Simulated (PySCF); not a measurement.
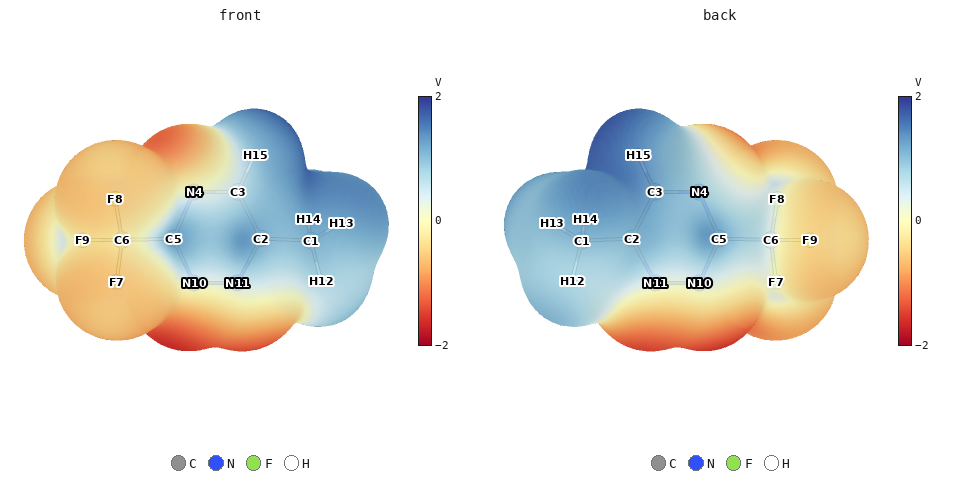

Figure. C5H4F3N3 (SMILES Cc1cnc(C(F)(F)F)nn1). The molecular electrostatic potential painted on the density surface at 0.002 e/bohr³, seen from the front and from behind; red is negative and blue positive.

Geometry: GFN2-xTB.

All numbers below come from PySCF 2.14.0, PBE0/pcSseg-1, SCF density, gas phase, non-relativistic.

```xyz
15

C    -2.7394    0.2686    0.2477
C    -1.2628    0.1620    0.1324
C    -0.6155   -0.9965   -0.3351
N     0.6951   -1.0417   -0.4177
C     1.3296    0.0631   -0.0312
C     2.8395    0.0496   -0.1374
F     3.4244    0.7878    0.8075
F     3.3362   -1.1862   -0.0368
F     3.2420    0.5357   -1.3221
N     0.7611    1.1669    0.4047
N    -0.5341    1.2126    0.4858
H    -3.0054    1.2502    0.6279
H    -3.1190   -0.4981    0.9212
H    -3.2027    0.1171   -0.7259
H    -1.1534   -1.8830   -0.6430
```

### Which sites attract a positive test charge, and which a negative one?

A positive charge is drawn to the negative regions and a negative charge to the positive ones. The most negative region (about −1.6 V) lies over N10, the most positive (about +1.8 V) over H15. N10 is a likely acceptor of a hydrogen bond.

### How polar is the molecule by this calculation?

Its dipole moment is 5.18 D.

Run time: the PBE0/pcSseg-1 NMR shielding run behind this (15 atoms in its input) took 46 s (wall time) on one thread of Arm Neoverse V1, with a peak memory of 0.92 GiB. The host was shared with other jobs.
